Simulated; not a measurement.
**Molecular dynamics, with input and output: TaN₂H₆ClF₂ (part 1 of 4)**

System: TaN₂H₆ClF₂.
Method: RKS B3LYP-D4/def2-SVP.

It belongs to a series of runs on one base structure; here: dynamics from the highest image of the converged band. Figures and captions count atoms from 1; the log counts them from 0 in places.

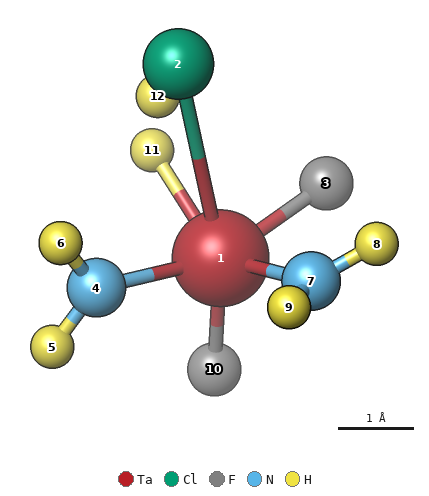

The input geometry (ball-and-stick view, seen at a tilt; atoms are numbered from 1 in the order of the input). Sticks mark near contacts. Bond lengths as drawn: Cl–H 1.41 Å, Cl–Ta 3.12 Å, F–Ta 1.87 to 1.91 Å, H–N 1.02 Å, H–Ta 1.86 Å and N–Ta 1.98 to 1.99 Å.

Input:
```yaml
crystal:
  periodic: [false, false, false]
  atoms:
    - { symbol: Ta, position_ang: [-0.504676, -0.302154, 0.043099] }
    - { symbol: Cl, position_ang: [2.430404, 0.733895, 0.167069] }
    - { symbol: F, position_ang: [-0.422542, -0.183761, 1.951919] }
    - { symbol: "N", position_ang: [0.10579, -0.371311, -1.846573] }
    - { symbol: H, position_ang: [-0.402731, -0.889959, -2.565352] }
    - { symbol: H, position_ang: [1.005588, -0.069794, -2.219082] }
    - { symbol: "N", position_ang: [-0.880695, 1.637448, 0.069749] }
    - { symbol: H, position_ang: [-0.790901, 2.179969, 0.928232] }
    - { symbol: H, position_ang: [-0.826854, 2.238622, -0.748844] }
    - { symbol: F, position_ang: [-2.069623, -1.295381, -0.227513] }
    - { symbol: H, position_ang: [0.963044, -1.387969, 0.413712] }
    - { symbol: H, position_ang: [1.824495, -0.523807, 0.369383] }
basis:
  gaussian: { orbitals: def2-SVP }
hamiltonian:
  xc: b3lyp
  dispersion: d4
md:
  timestep: 0.5
  n_steps: 200
  ensemble: nve
  temperature: 100.0
  initial_velocities: maxwell_boltzmann
  seed: 10310
```

Machine: 4 threads of Arm Neoverse V2, 24 GiB of memory available, shared host.

Run as:
```bash
dft run input.yaml --threads 4 --pin off --max-ram 5120MiB --backend cpu --events-out ev --progress --plain --runs-dir out
```

Log:
```
Engine: dft, aarch64-unknown-linux-gnu
Functional definition: B3LYP
  parameter a0 = 0.2
  parameter ax = 0.72
  parameter ac = 0.81
  exchange = (1 - a0 - ax)*slater_x + ax*b88_x + a0*exact_x
  correlation = (1 - ac)*vwn_rpa_c + ac*lyp_c
1453 factors; integrals over basis functions are off by at most 3.3e-4 eV
mean field evaluation 1: about -22564.7438 eV, gradient 9.3e1 eV
mean field evaluation 2: about -22458.9765 eV, gradient 2.3e2 eV
mean field evaluation 4: about -22581.1968 eV, gradient 1.1e1 eV
mean field evaluation 8: about -22581.5867 eV, gradient 3.9e-1 eV
mean field evaluation 16: about -22581.5870 eV, gradient 1.3e-4 eV
mean field -22581.58700279 eV, -829.8580160033 hartree, gradient 2.5e-5 eV, S^2 0.000000; 0 other end points of the search recorded, 0 dependent functions left out
the calculation of the forces begins
reference -22581.58732740 eV, -829.8580279323 hartree; 34, 34 occupied and 102, 102 virtual orbitals, 1453 factors
md step     0: t =     0.00 fs  T =   100.0 K  F+E_penalty+E_count = -22582.00546515 eV  E_kin = 0.129260 eV  conserved = -22581.87620515 eV  (31 SCF iters)
these checks for a lower state are left out or cut short: starts, cluster_reference, orbital_swaps, neighbouring_geometries, increment
1453 factors; integrals over basis functions are off by at most 3.3e-4 eV
mean field -22581.58042246 eV, -829.8577741805 hartree, gradient 1.4e-5 eV, S^2 0.000000; 0 other end points of the search recorded, 0 dependent functions left out
the calculation of the forces begins
reference -22581.58074709 eV, -829.8577861104 hartree; 34, 34 occupied and 102, 102 virtual orbitals, 1453 factors
md step     1: t =     0.50 fs  T =    95.0 K  F+E_penalty+E_count = -22581.99893808 eV  E_kin = 0.122850 eV  conserved = -22581.87608846 eV  (34 SCF iters, 3 dispersion substeps)
[... from here on the SCF iterations and repeated set-up lines of each step are left out, up to the last step ...]
md step     2: t =     1.00 fs  T =    82.1 K  F+E_penalty+E_count = -22581.98177193 eV  E_kin = 0.106146 eV  conserved = -22581.87562581 eV  (36 SCF iters, 3 dispersion substeps)
md step     3: t =     1.50 fs  T =    66.8 K  F+E_penalty+E_count = -22581.96135221 eV  E_kin = 0.086331 eV  conserved = -22581.87502086 eV  (35 SCF iters, 3 dispersion substeps)
md step     4: t =     2.00 fs  T =    56.1 K  F+E_penalty+E_count = -22581.94706716 eV  E_kin = 0.072452 eV  conserved = -22581.87461470 eV  (34 SCF iters, 3 dispersion substeps)
md step     5: t =     2.50 fs  T =    54.5 K  F+E_penalty+E_count = -22581.94514508 eV  E_kin = 0.070486 eV  conserved = -22581.87465885 eV  (34 SCF iters, 3 dispersion substeps)
md step     6: t =     3.00 fs  T =    61.7 K  F+E_penalty+E_count = -22581.95492224 eV  E_kin = 0.079809 eV  conserved = -22581.87511330 eV  (35 SCF iters, 3 dispersion substeps)
md step     7: t =     3.50 fs  T =    72.5 K  F+E_penalty+E_count = -22581.96942519 eV  E_kin = 0.093741 eV  conserved = -22581.87568451 eV  (34 SCF iters, 3 dispersion substeps)
md step     8: t =     4.00 fs  T =    80.2 K  F+E_penalty+E_count = -22581.97973516 eV  E_kin = 0.103677 eV  conserved = -22581.87605804 eV  (34 SCF iters, 3 dispersion substeps)
md step     9: t =     4.50 fs  T =    80.2 K  F+E_penalty+E_count = -22581.97979453 eV  E_kin = 0.103707 eV  conserved = -22581.87608763 eV  (35 SCF iters, 3 dispersion substeps)
md step    10: t =     5.00 fs  T =    71.9 K  F+E_penalty+E_count = -22581.96880622 eV  E_kin = 0.092991 eV  conserved = -22581.87581509 eV  (35 SCF iters, 3 dispersion substeps)
md step    11: t =     5.50 fs  T =    58.3 K  F+E_penalty+E_count = -22581.95075541 eV  E_kin = 0.075368 eV  conserved = -22581.87538754 eV  (34 SCF iters, 3 dispersion substeps)
md step    12: t =     6.00 fs  T =    44.3 K  F+E_penalty+E_count = -22581.93219133 eV  E_kin = 0.057219 eV  conserved = -22581.87497281 eV  (34 SCF iters, 3 dispersion substeps)
md step    13: t =     6.50 fs  T =    34.7 K  F+E_penalty+E_count = -22581.91957120 eV  E_kin = 0.044861 eV  conserved = -22581.87471030 eV  (34 SCF iters, 3 dispersion substeps)
md step    14: t =     7.00 fs  T =    32.7 K  F+E_penalty+E_count = -22581.91700916 eV  E_kin = 0.042325 eV  conserved = -22581.87468441 eV  (34 SCF iters, 3 dispersion substeps)
md step    15: t =     7.50 fs  T =    38.7 K  F+E_penalty+E_count = -22581.92490812 eV  E_kin = 0.050000 eV  conserved = -22581.87490801 eV  (35 SCF iters, 3 dispersion substeps)
md step    16: t =     8.00 fs  T =    49.9 K  F+E_penalty+E_count = -22581.93976150 eV  E_kin = 0.064446 eV  conserved = -22581.87531518 eV  (36 SCF iters, 3 dispersion substeps)
md step    17: t =     8.50 fs  T =    61.5 K  F+E_penalty+E_count = -22581.95523207 eV  E_kin = 0.079463 eV  conserved = -22581.87576926 eV  (32 SCF iters, 3 dispersion substeps)
md step    18: t =     9.00 fs  T =    68.3 K  F+E_penalty+E_count = -22581.96435306 eV  E_kin = 0.088262 eV  conserved = -22581.87609113 eV  (36 SCF iters, 3 dispersion substeps)
md step    19: t =     9.50 fs  T =    66.7 K  F+E_penalty+E_count = -22581.96235322 eV  E_kin = 0.086237 eV  conserved = -22581.87611581 eV  (35 SCF iters, 3 dispersion substeps)
md step    20: t =    10.00 fs  T =    56.8 K  F+E_penalty+E_count = -22581.94916136 eV  E_kin = 0.073380 eV  conserved = -22581.87578137 eV  (36 SCF iters, 3 dispersion substeps)
md step    21: t =    10.50 fs  T =    42.5 K  F+E_penalty+E_count = -22581.93021349 eV  E_kin = 0.054999 eV  conserved = -22581.87521430 eV  (36 SCF iters, 3 dispersion substeps)
md step    22: t =    11.00 fs  T =    30.7 K  F+E_penalty+E_count = -22581.91436646 eV  E_kin = 0.039649 eV  conserved = -22581.87471742 eV  (35 SCF iters, 3 dispersion substeps)
md step    23: t =    11.50 fs  T =    26.8 K  F+E_penalty+E_count = -22581.90925923 eV  E_kin = 0.034665 eV  conserved = -22581.87459377 eV  (36 SCF iters, 3 dispersion substeps)
md step    24: t =    12.00 fs  T =    32.4 K  F+E_penalty+E_count = -22581.91679237 eV  E_kin = 0.041877 eV  conserved = -22581.87491537 eV  (34 SCF iters, 3 dispersion substeps)
md step    25: t =    12.50 fs  T =    43.8 K  F+E_penalty+E_count = -22581.93205659 eV  E_kin = 0.056590 eV  conserved = -22581.87546701 eV  (34 SCF iters, 3 dispersion substeps)
md step    26: t =    13.00 fs  T =    54.6 K  F+E_penalty+E_count = -22581.94651102 eV  E_kin = 0.070585 eV  conserved = -22581.87592579 eV  (34 SCF iters, 3 dispersion substeps)
md step    27: t =    13.50 fs  T =    59.4 K  F+E_penalty+E_count = -22581.95285547 eV  E_kin = 0.076773 eV  conserved = -22581.87608243 eV  (35 SCF iters, 3 dispersion substeps)
md step    28: t =    14.00 fs  T =    56.0 K  F+E_penalty+E_count = -22581.94834065 eV  E_kin = 0.072422 eV  conserved = -22581.87591875 eV  (34 SCF iters, 3 dispersion substeps)
md step    29: t =    14.50 fs  T =    46.2 K  F+E_penalty+E_count = -22581.93522331 eV  E_kin = 0.059674 eV  conserved = -22581.87554972 eV  (34 SCF iters, 3 dispersion substeps)
md step    30: t =    15.00 fs  T =    34.0 K  F+E_penalty+E_count = -22581.91909241 eV  E_kin = 0.043958 eV  conserved = -22581.87513393 eV  (35 SCF iters, 3 dispersion substeps)
md step    31: t =    15.50 fs  T =    24.4 K  F+E_penalty+E_count = -22581.90639528 eV  E_kin = 0.031581 eV  conserved = -22581.87481462 eV  (36 SCF iters, 3 dispersion substeps)
md step    32: t =    16.00 fs  T =    21.2 K  F+E_penalty+E_count = -22581.90213223 eV  E_kin = 0.027441 eV  conserved = -22581.87469135 eV  (36 SCF iters, 3 dispersion substeps)
md step    33: t =    16.50 fs  T =    25.9 K  F+E_penalty+E_count = -22581.90823597 eV  E_kin = 0.033432 eV  conserved = -22581.87480436 eV  (36 SCF iters, 3 dispersion substeps)
md step    34: t =    17.00 fs  T =    37.0 K  F+E_penalty+E_count = -22581.92292452 eV  E_kin = 0.047800 eV  conserved = -22581.87512428 eV  (34 SCF iters, 3 dispersion substeps)
md step    35: t =    17.50 fs  T =    50.8 K  F+E_penalty+E_count = -22581.94119246 eV  E_kin = 0.065640 eV  conserved = -22581.87555198 eV  (35 SCF iters, 3 dispersion substeps)
md step    36: t =    18.00 fs  T =    62.3 K  F+E_penalty+E_count = -22581.95642555 eV  E_kin = 0.080492 eV  conserved = -22581.87593397 eV  (31 SCF iters, 3 dispersion substeps)
md step    37: t =    18.50 fs  T =    67.1 K  F+E_penalty+E_count = -22581.96285263 eV  E_kin = 0.086752 eV  conserved = -22581.87610069 eV  (35 SCF iters, 3 dispersion substeps)
md step    38: t =    19.00 fs  T =    63.6 K  F+E_penalty+E_count = -22581.95817548 eV  E_kin = 0.082239 eV  conserved = -22581.87593623 eV  (35 SCF iters, 3 dispersion substeps)
md step    39: t =    19.50 fs  T =    54.0 K  F+E_penalty+E_count = -22581.94525522 eV  E_kin = 0.069786 eV  conserved = -22581.87546895 eV  (35 SCF iters, 3 dispersion substeps)
md step    40: t =    20.00 fs  T =    43.8 K  F+E_penalty+E_count = -22581.93150956 eV  E_kin = 0.056590 eV  conserved = -22581.87491944 eV  (35 SCF iters, 3 dispersion substeps)
md step    41: t =    20.50 fs  T =    39.3 K  F+E_penalty+E_count = -22581.92544391 eV  E_kin = 0.050834 eV  conserved = -22581.87460962 eV  (35 SCF iters, 3 dispersion substeps)
md step    42: t =    21.00 fs  T =    44.1 K  F+E_penalty+E_count = -22581.93179500 eV  E_kin = 0.057054 eV  conserved = -22581.87474136 eV  (35 SCF iters, 3 dispersion substeps)
md step    43: t =    21.50 fs  T =    56.7 K  F+E_penalty+E_count = -22581.94854678 eV  E_kin = 0.073316 eV  conserved = -22581.87523076 eV  (35 SCF iters, 3 dispersion substeps)
md step    44: t =    22.00 fs  T =    71.5 K  F+E_penalty+E_count = -22581.96816723 eV  E_kin = 0.092388 eV  conserved = -22581.87577921 eV  (35 SCF iters, 3 dispersion substeps)
md step    45: t =    22.50 fs  T =    82.0 K  F+E_penalty+E_count = -22581.98206650 eV  E_kin = 0.105965 eV  conserved = -22581.87610103 eV  (34 SCF iters, 3 dispersion substeps)
md step    46: t =    23.00 fs  T =    84.2 K  F+E_penalty+E_count = -22581.98498570 eV  E_kin = 0.108901 eV  conserved = -22581.87608520 eV  (34 SCF iters, 3 dispersion substeps)
md step    47: t =    23.50 fs  T =    78.2 K  F+E_penalty+E_count = -22581.97685296 eV  E_kin = 0.101057 eV  conserved = -22581.87579584 eV  (35 SCF iters, 3 dispersion substeps)
md step    48: t =    24.00 fs  T =    67.0 K  F+E_penalty+E_count = -22581.96194521 eV  E_kin = 0.086561 eV  conserved = -22581.87538414 eV  (34 SCF iters, 3 dispersion substeps)
md step    49: t =    24.50 fs  T =    55.4 K  F+E_penalty+E_count = -22581.94658998 eV  E_kin = 0.071582 eV  conserved = -22581.87500774 eV  (35 SCF iters, 3 dispersion substeps)
md step    50: t =    25.00 fs  T =    47.9 K  F+E_penalty+E_count = -22581.93666311 eV  E_kin = 0.061876 eV  conserved = -22581.87478743 eV  (35 SCF iters, 3 dispersion substeps)
md step    51: t =    25.50 fs  T =    47.1 K  F+E_penalty+E_count = -22581.93562606 eV  E_kin = 0.060837 eV  conserved = -22581.87478889 eV  (35 SCF iters, 3 dispersion substeps)
md step    52: t =    26.00 fs  T =    53.0 K  F+E_penalty+E_count = -22581.94345569 eV  E_kin = 0.068443 eV  conserved = -22581.87501245 eV  (35 SCF iters, 3 dispersion substeps)
md step    53: t =    26.50 fs  T =    62.9 K  F+E_penalty+E_count = -22581.95664940 eV  E_kin = 0.081260 eV  conserved = -22581.87538904 eV  (35 SCF iters, 3 dispersion substeps)
md step    54: t =    27.00 fs  T =    72.4 K  F+E_penalty+E_count = -22581.96935909 eV  E_kin = 0.093571 eV  conserved = -22581.87578770 eV  (31 SCF iters, 3 dispersion substeps)
md step    55: t =    27.50 fs  T =    76.9 K  F+E_penalty+E_count = -22581.97549974 eV  E_kin = 0.099457 eV  conserved = -22581.87604296 eV  (35 SCF iters, 3 dispersion substeps)
md step    56: t =    28.00 fs  T =    73.8 K  F+E_penalty+E_count = -22581.97135092 eV  E_kin = 0.095340 eV  conserved = -22581.87601074 eV  (35 SCF iters, 3 dispersion substeps)
md step    57: t =    28.50 fs  T =    63.5 K  F+E_penalty+E_count = -22581.95772224 eV  E_kin = 0.082068 eV  conserved = -22581.87565427 eV  (34 SCF iters, 3 dispersion substeps)
md step    58: t =    29.00 fs  T =    50.5 K  F+E_penalty+E_count = -22581.94036898 eV  E_kin = 0.065251 eV  conserved = -22581.87511811 eV  (35 SCF iters, 3 dispersion substeps)
md step    59: t =    29.50 fs  T =    41.0 K  F+E_penalty+E_count = -22581.92764914 eV  E_kin = 0.052952 eV  conserved = -22581.87469723 eV  (36 SCF iters, 3 dispersion substeps)
md step    60: t =    30.00 fs  T =    39.7 K  F+E_penalty+E_count = -22581.92602339 eV  E_kin = 0.051367 eV  conserved = -22581.87465613 eV  (35 SCF iters, 3 dispersion substeps)
md step    61: t =    30.50 fs  T =    47.3 K  F+E_penalty+E_count = -22581.93612022 eV  E_kin = 0.061099 eV  conserved = -22581.87502120 eV  (34 SCF iters, 3 dispersion substeps)
md step    62: t =    31.00 fs  T =    59.4 K  F+E_penalty+E_count = -22581.95234828 eV  E_kin = 0.076790 eV  conserved = -22581.87555812 eV  (35 SCF iters, 3 dispersion substeps)
md step    63: t =    31.50 fs  T =    69.9 K  F+E_penalty+E_count = -22581.96636795 eV  E_kin = 0.090406 eV  conserved = -22581.87596244 eV  (35 SCF iters, 3 dispersion substeps)
md step    64: t =    32.00 fs  T =    74.0 K  F+E_penalty+E_count = -22581.97170084 eV  E_kin = 0.095638 eV  conserved = -22581.87606285 eV  (34 SCF iters, 3 dispersion substeps)
md step    65: t =    32.50 fs  T =    70.1 K  F+E_penalty+E_count = -22581.96646925 eV  E_kin = 0.090596 eV  conserved = -22581.87587353 eV  (35 SCF iters, 3 dispersion substeps)
md step    66: t =    33.00 fs  T =    60.2 K  F+E_penalty+E_count = -22581.95334188 eV  E_kin = 0.077819 eV  conserved = -22581.87552271 eV  (35 SCF iters, 3 dispersion substeps)
md step    67: t =    33.50 fs  T =    48.3 K  F+E_penalty+E_count = -22581.93764547 eV  E_kin = 0.062486 eV  conserved = -22581.87515969 eV  (35 SCF iters, 3 dispersion substeps)
md step    68: t =    34.00 fs  T =    38.8 K  F+E_penalty+E_count = -22581.92502556 eV  E_kin = 0.050123 eV  conserved = -22581.87490293 eV  (35 SCF iters, 3 dispersion substeps)
md step    69: t =    34.50 fs  T =    34.6 K  F+E_penalty+E_count = -22581.91952056 eV  E_kin = 0.044696 eV  conserved = -22581.87482448 eV  (35 SCF iters, 3 dispersion substeps)
md step    70: t =    35.00 fs  T =    36.7 K  F+E_penalty+E_count = -22581.92237231 eV  E_kin = 0.047427 eV  conserved = -22581.87494508 eV  (35 SCF iters, 3 dispersion substeps)
md step    71: t =    35.50 fs  T =    43.7 K  F+E_penalty+E_count = -22581.93168288 eV  E_kin = 0.056452 eV  conserved = -22581.87523082 eV  (35 SCF iters, 3 dispersion substeps)
md step    72: t =    36.00 fs  T =    52.1 K  F+E_penalty+E_count = -22581.94298634 eV  E_kin = 0.067396 eV  conserved = -22581.87559075 eV  (32 SCF iters, 3 dispersion substeps)
md step    73: t =    36.50 fs  T =    57.9 K  F+E_penalty+E_count = -22581.95073324 eV  E_kin = 0.074844 eV  conserved = -22581.87588945 eV  (35 SCF iters, 3 dispersion substeps)
md step    74: t =    37.00 fs  T =    57.6 K  F+E_penalty+E_count = -22581.95044897 eV  E_kin = 0.074466 eV  conserved = -22581.87598285 eV  (35 SCF iters, 3 dispersion substeps)
md step    75: t =    37.50 fs  T =    50.4 K  F+E_penalty+E_count = -22581.94095106 eV  E_kin = 0.065167 eV  conserved = -22581.87578438 eV  (36 SCF iters, 3 dispersion substeps)
md step    76: t =    38.00 fs  T =    38.9 K  F+E_penalty+E_count = -22581.92558171 eV  E_kin = 0.050238 eV  conserved = -22581.87534356 eV  (36 SCF iters, 3 dispersion substeps)
md step    77: t =    38.50 fs  T =    28.2 K  F+E_penalty+E_count = -22581.91131278 eV  E_kin = 0.036441 eV  conserved = -22581.87487147 eV  (36 SCF iters, 3 dispersion substeps)
md step    78: t =    39.00 fs  T =    23.8 K  F+E_penalty+E_count = -22581.90544518 eV  E_kin = 0.030800 eV  conserved = -22581.87464499 eV  (36 SCF iters, 3 dispersion substeps)
md step    79: t =    39.50 fs  T =    28.3 K  F+E_penalty+E_count = -22581.91144663 eV  E_kin = 0.036636 eV  conserved = -22581.87481112 eV  (35 SCF iters, 3 dispersion substeps)
md step    80: t =    40.00 fs  T =    39.9 K  F+E_penalty+E_count = -22581.92677991 eV  E_kin = 0.051514 eV  conserved = -22581.87526587 eV  (35 SCF iters, 3 dispersion substeps)
md step    81: t =    40.50 fs  T =    53.2 K  F+E_penalty+E_count = -22581.94444782 eV  E_kin = 0.068711 eV  conserved = -22581.87573683 eV  (35 SCF iters, 3 dispersion substeps)
md step    82: t =    41.00 fs  T =    62.7 K  F+E_penalty+E_count = -22581.95706590 eV  E_kin = 0.081080 eV  conserved = -22581.87598625 eV  (35 SCF iters, 3 dispersion substeps)
md step    83: t =    41.50 fs  T =    65.4 K  F+E_penalty+E_count = -22581.96052745 eV  E_kin = 0.084587 eV  conserved = -22581.87594021 eV  (35 SCF iters, 3 dispersion substeps)
md step    84: t =    42.00 fs  T =    61.6 K  F+E_penalty+E_count = -22581.95527147 eV  E_kin = 0.079596 eV  conserved = -22581.87567546 eV  (34 SCF iters, 3 dispersion substeps)
md step    85: t =    42.50 fs  T =    54.1 K  F+E_penalty+E_count = -22581.94522613 eV  E_kin = 0.069894 eV  conserved = -22581.87533225 eV  (35 SCF iters, 3 dispersion substeps)
md step    86: t =    43.00 fs  T =    46.9 K  F+E_penalty+E_count = -22581.93567150 eV  E_kin = 0.060631 eV  conserved = -22581.87504025 eV  (35 SCF iters, 3 dispersion substeps)
md step    87: t =    43.50 fs  T =    43.5 K  F+E_penalty+E_count = -22581.93116797 eV  E_kin = 0.056280 eV  conserved = -22581.87488843 eV  (35 SCF iters, 3 dispersion substeps)
md step    88: t =    44.00 fs  T =    45.8 K  F+E_penalty+E_count = -22581.93409899 eV  E_kin = 0.059181 eV  conserved = -22581.87491826 eV  (35 SCF iters, 3 dispersion substeps)
md step    89: t =    44.50 fs  T =    53.3 K  F+E_penalty+E_count = -22581.94397992 eV  E_kin = 0.068857 eV  conserved = -22581.87512310 eV  (35 SCF iters, 3 dispersion substeps)
md step    90: t =    45.00 fs  T =    63.5 K  F+E_penalty+E_count = -22581.95757791 eV  E_kin = 0.082133 eV  conserved = -22581.87544443 eV  (35 SCF iters, 3 dispersion substeps)
md step    91: t =    45.50 fs  T =    72.8 K  F+E_penalty+E_count = -22581.96988510 eV  E_kin = 0.094111 eV  conserved = -22581.87577389 eV  (32 SCF iters, 3 dispersion substeps)
md step    92: t =    46.00 fs  T =    77.3 K  F+E_penalty+E_count = -22581.97586840 eV  E_kin = 0.099894 eV  conserved = -22581.87597405 eV  (35 SCF iters, 3 dispersion substeps)
md step    93: t =    46.50 fs  T =    74.8 K  F+E_penalty+E_count = -22581.97262233 eV  E_kin = 0.096695 eV  conserved = -22581.87592733 eV  (35 SCF iters, 3 dispersion substeps)
md step    94: t =    47.00 fs  T =    66.2 K  F+E_penalty+E_count = -22581.96112854 eV  E_kin = 0.085519 eV  conserved = -22581.87560946 eV  (36 SCF iters, 3 dispersion substeps)
md step    95: t =    47.50 fs  T =    55.2 K  F+E_penalty+E_count = -22581.94650206 eV  E_kin = 0.071353 eV  conserved = -22581.87514938 eV  (36 SCF iters, 3 dispersion substeps)
md step    96: t =    48.00 fs  T =    47.3 K  F+E_penalty+E_count = -22581.93590980 eV  E_kin = 0.061111 eV  conserved = -22581.87479924 eV  (35 SCF iters, 3 dispersion substeps)
md step    97: t =    48.50 fs  T =    46.4 K  F+E_penalty+E_count = -22581.93472883 eV  E_kin = 0.059949 eV  conserved = -22581.87477964 eV  (36 SCF iters, 3 dispersion substeps)
md step    98: t =    49.00 fs  T =    52.7 K  F+E_penalty+E_count = -22581.94327163 eV  E_kin = 0.068167 eV  conserved = -22581.87510440 eV  (35 SCF iters, 3 dispersion substeps)
md step    99: t =    49.50 fs  T =    62.7 K  F+E_penalty+E_count = -22581.95659467 eV  E_kin = 0.081033 eV  conserved = -22581.87556202 eV  (35 SCF iters, 3 dispersion substeps)
```

Cost: the B3LYP-D4/def2-SVP dynamics run behind this (12 atoms in its input) took 9.5 min (wall time) on 4 threads of Arm Neoverse V2. The machine was shared with other jobs. The program was a development build.
